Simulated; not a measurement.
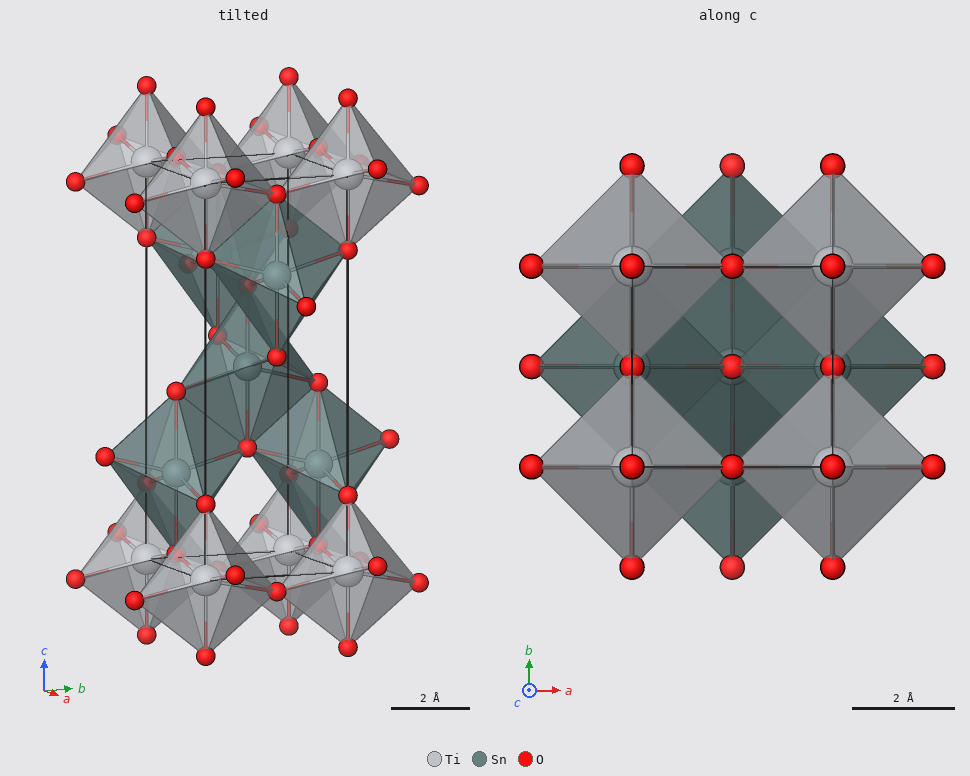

An orthographic polyhedral view of the structure, slightly off an axis and along the c axis. The lines enclose the conventional unit cell; boundary atoms appear with their images. A few atoms beyond the faces are included.

TiSn3O8, space group P-4m2 (No. 115), a = 3.971 Å, b = 3.971 Å, c = 10.361 Å, α = 90.00°, β = 90.00°, γ = 90.00°. It goes back to a structure type filled with these elements by a generator (whether the compound takes this form wasn't checked). Earlier steps of the study, as a rule a relaxation of our own, may have changed the cell and positions, so they can lie some per cent off the listed ones. It went into a calculation with the program.

This one geometry was computed with an electronic-structure code (DFT, plane waves, PAW) at three levels of theory: PBE+U (U_eff = 4.00 eV on Ti d), r2SCAN and PBE.

### Which level gives the highest pressure at this volume, and what does that say about its equilibrium volume?

Highest: PBE+U (U_eff = 4.00 eV on Ti d) (0.5 GPa), which points to the largest equilibrium volume. Lowest, with the smallest volume: r2SCAN (-6.2 GPa). Levels within 0.5 GPa of each other can't be told apart.

### How does the band gap change with the level of theory?

PBE+U (U_eff = 4.00 eV on Ti d): a gap of 1.77 eV, indirect; PBE: a gap of 1.79 eV, indirect; r2SCAN: a gap of 2.32 eV, indirect.

### Collect the results in a table.

| level | cutoff (eV) | k-mesh of the run's cell | gap (eV) | pressure (GPa) |
| --- | --- | --- | --- | --- |
| PBE+U (U_eff = 4.00 eV on Ti d) | 420 | 8×8×4 | 1.77 | 0.5 |
| r2SCAN | 500 | 8×8×4 | 2.32 | -6.2 |
| PBE | 420 | 8×8×4 | 1.79 | 0.0 |

Gaps are taken on the k-mesh, the band path or extra points of each run.

Wall-clock times with 12 atoms in the input: PBE+U single point, 82 s; PBE single point, 1.7 min; r2SCAN single point, 1.7 min. They ran on 4 threads of Intel Xeon at 2.7 GHz. Launch command: `dft run input.yaml --threads 4 --pin off --max-ram 8192MiB --backend cpu --events-out ev --progress --plain --runs-dir out`. The times give a sense of scale, and aren't a controlled comparison. The hosts were shared, and the program was a development build.
